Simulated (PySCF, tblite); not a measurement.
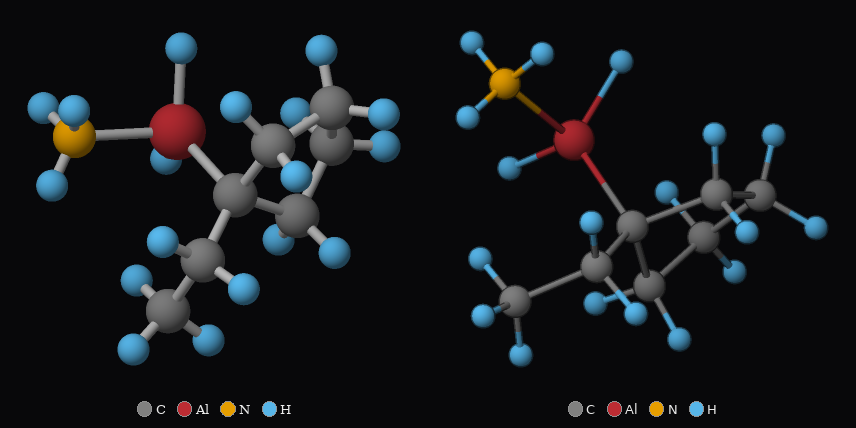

The same structure drawn twice, from different directions.

The geometry was computed by an optimisation with GFN2-xTB. A GFN2-xTB frequency run at this geometry shows a minimum.

Identify the structure.

It has 27 atoms: 7 carbon, 18 hydrogen, 1 aluminium and 1 nitrogen (C₇H₁₈AlN). SMILES: `CC[C]1([AlH2-][NH3+])CCCC1`. This geometry has C1 symmetry. Coordination, clear cases only: 7 C tetrahedral; 1 N tetrahedral.

The parts below concern this one geometry. Atoms keep their numbers from picture to picture.

**Electronic properties**

A GFN2-xTB frequency run at this geometry shows a minimum. Method: PBE0/pcSseg-1, gas phase (PySCF 2.14.0).

What is the HOMO energy (Kohn–Sham orbital)?

−6.19 eV.

Give the dipole moment at this level.

4.77 D.

Estimate the HOMO–LUMO gap.

6.14 eV.

**NMR shielding**

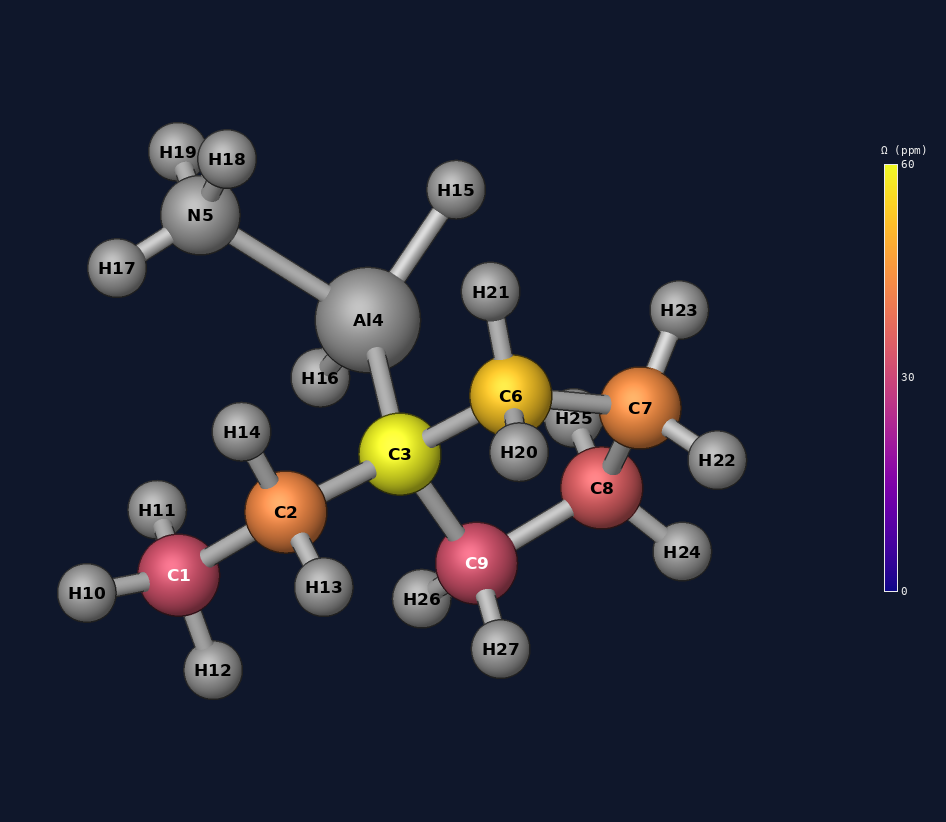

The C atoms are coloured by the span of their shielding tensor. A GFN2-xTB frequency run at this geometry shows a minimum. Properties computed with GIAO PBE0/pcSseg-1 NMR shielding, non-relativistic, gas phase (PySCF 2.14.0). Principal shieldings σ11 ≤ σ22 ≤ σ33, span Ω = σ33 − σ11, skew κ = 3(σiso − σ22)/Ω.

Which C atom has the most anisotropic shielding?

C3, with a span of 59 ppm.

Give the shielding tensors of the C atoms.

| atom | σ11 | σ22 | σ33 | σiso | Ω | κ |
| --- | --- | --- | --- | --- | --- | --- |
| C1 | 152.4 | 167.3 | 185.2 | 168.3 | 32.8 | 0.09 |
| C2 | 127.0 | 152.6 | 170.3 | 150.0 | 43.3 | −0.18 |
| C3 | 121.9 | 136.7 | 181.4 | 146.7 | 59.5 | 0.50 |
| C6 | 121.2 | 143.8 | 174.4 | 146.5 | 53.2 | 0.15 |
| C7 | 132.5 | 174.0 | 176.3 | 160.9 | 43.9 | −0.89 |
| C8 | 131.9 | 159.1 | 167.1 | 152.7 | 35.2 | −0.55 |
| C9 | 132.0 | 141.6 | 164.8 | 146.1 | 32.8 | 0.42 |

Shieldings and span in ppm.

**Charges**

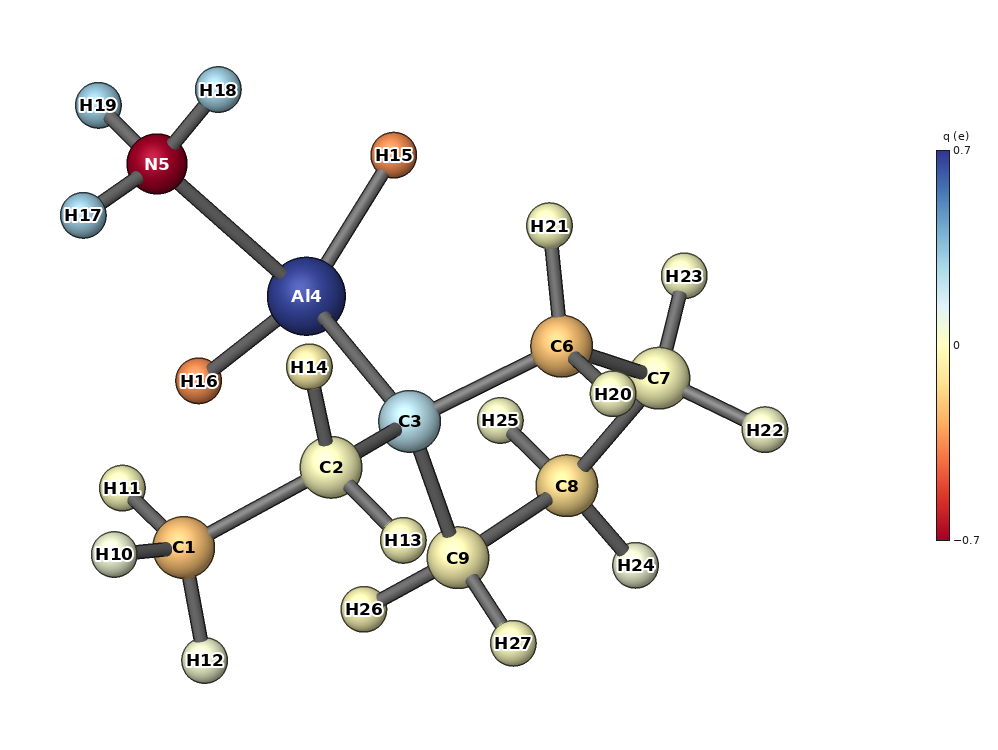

Atoms are coloured by their ESP-fitted charges. A GFN2-xTB frequency run at this geometry shows a minimum. Level of theory: PBE0/pcSseg-1, gas phase (PySCF 2.14.0).

List the ESP-fitted charges.

| atom | value (e) |
| --- | --- |
| C1 | −0.22 |
| C2 | 0.01 |
| C3 | 0.24 |
| Al4 | 0.67 |
| N5 | −0.70 |
| C6 | −0.22 |
| C7 | 0.00 |
| C8 | −0.15 |
| C9 | −0.03 |
| H10 | 0.06 |
| H11 | 0.00 |
| H12 | 0.04 |
| H13 | −0.01 |
| H14 | −0.05 |
| H15 | −0.34 |
| H16 | −0.34 |
| H17 | 0.31 |
| H18 | 0.30 |
| H19 | 0.32 |
| H20 | 0.02 |
| H21 | 0.00 |
| H22 | 0.03 |
| H23 | 0.01 |
| H24 | 0.05 |
| H25 | 0.02 |
| H26 | −0.02 |
| H27 | 0.00 |

The geometry is semi-empirical. Around Al such bond lengths and angles can be off by a tenth of an ångström or more and by several degrees, and values that hang on the shape move with them.

Wall times with 27 atoms in the input: PBE0/pcSseg-1 NMR shielding in PySCF, 61 s, on one thread of Arm Neoverse V2. Time covers all that its run computed. The hosts were shared with other jobs.
